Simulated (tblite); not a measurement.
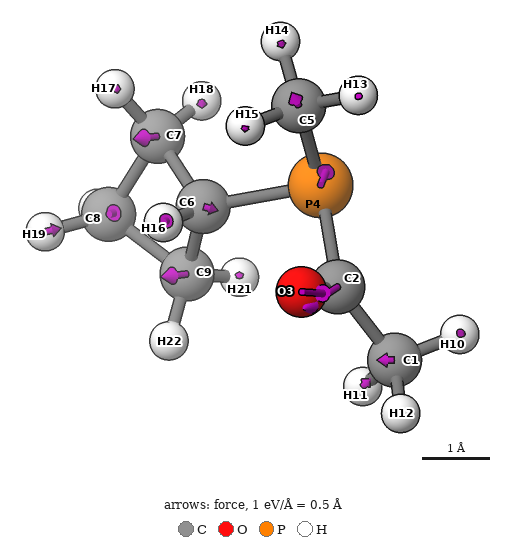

Starting geometry of C₇H₁₃OP with the computed forces as purple arrows. A ball-and-stick model, seen from a free direction.

Theory: GFN2-xTB geometry optimisation, gas phase (tblite). 

> Is this structure relaxed? If not, where do the atoms go?

It isn't relaxed: the largest force vector, on a C atom, is 2.31 eV/Å. The final displacements have little in common with the starting forces (cosine between the two patterns 0.12). The atom that moves furthest after the best rigid fit is the O atom (0.76 Å). By element the largest moves are O 0.76 Å, H 0.60 Å, C 0.36 Å, P 0.10 Å. Near-neighbour distances that change, for instance: C–P 1.838 → 1.871 Å, C–O 1.232 → 1.204 Å, C–H 1.113 → 1.094 Å, C–C 1.544 → 1.535 Å. Among the angles between lasting bonds that change: C–C–P 119.2° → 114.2°, P–C–C 118.0° → 114.2°, O–C–P 117.9° → 121.5°. Groups turn about C–P by about 25°. The energy falls by 6.38 kcal/mol in 146 geometry steps.

Timing: the GFN2-xTB geometry optimisation behind this (22 atoms in its input) needed 1.2 s of wall time on one thread of Arm Neoverse V1, with a peak memory of 0.18 GiB. The host was shared with other jobs.
